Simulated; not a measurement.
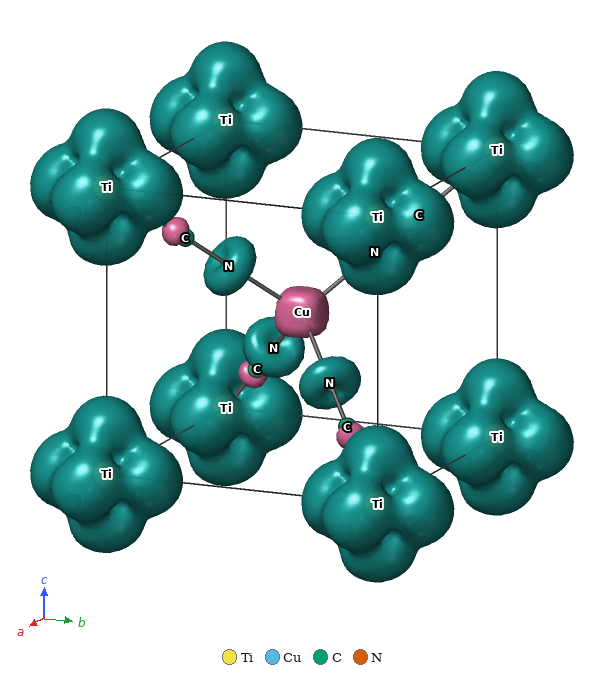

Figure 1: TiCuC₄N₄. Isosurfaces of the spin density at +0.015 (teal) and −0.015 e/Å³ (pink), seen slightly off an axis. Sticks mark near contacts.

Space group P-43m; a structure generated by program, which may or may not match a known phase; spin-polarised.

These are results of DFT PBE, scalar-relativistic, plane waves, PAW, not measurements.

In a PAW calculation such maps are meaningful between the atoms, not at the nuclei.

Where is the spin, and how is it ordered?

The largest spin moments sit on Ti: +0.6 μB in one cell of 10 atoms: parallel main moments, as they must be, since the calculation's own cell holds one magnetic site. The cell of the calculation (10 atoms) carries 1.0 μB of net spin moment.

Cost: the PBE cell relaxation behind this (10 atoms in its input) needed 9.7 min on one thread of AMD EPYC 7571, with a peak memory of 0.7 GiB. The host was shared, and the program was a development build.
